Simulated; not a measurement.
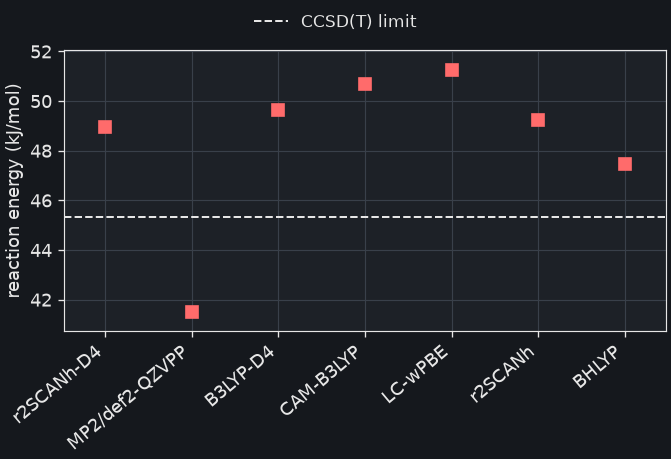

Electronic reaction energy of AlSiNH₅F ([NH2][Al]([F])[SiH3]) + CH₅BO (CBO) → AlNH₃OF ([NH2][Al]([OH])[F]) + CH₇BSi (CB[SiH3]) (SMILES in brackets) at several levels (functionals in def2-TZVPP unless a basis is named), isolated molecules at PBE0-D4 triple-zeta geometries, minima by their frequencies, no zero-point or thermal terms. The line is frozen-core CCSD(T) at the basis limit (MP2 extrapolated from triple and quadruple zeta, plus CCSD(T) less MP2 in a smaller set). No dispersion term is added to CAM-B3LYP, LC-wPBE, r2SCANh and BHLYP. The distance of MP2/def2-QZVPP to the limit includes basis error.

> What range do the values span, the line included?

From 41.5 kJ/mol (MP2/def2-QZVPP) to 51.3 kJ/mol (LC-wPBE).

> Give the values.

```
         level  kJ/mol  less CCSD(T) limit
    r2SCANh-D4    48.9                 3.6
MP2/def2-QZVPP    41.5                −3.8
      B3LYP-D4    49.6                 4.3
     CAM-B3LYP    50.7                 5.3
       LC-wPBE    51.3                 5.9
       r2SCANh    49.2                 3.9
         BHLYP    47.5                 2.1
 CCSD(T) limit    45.3                 0.0
```
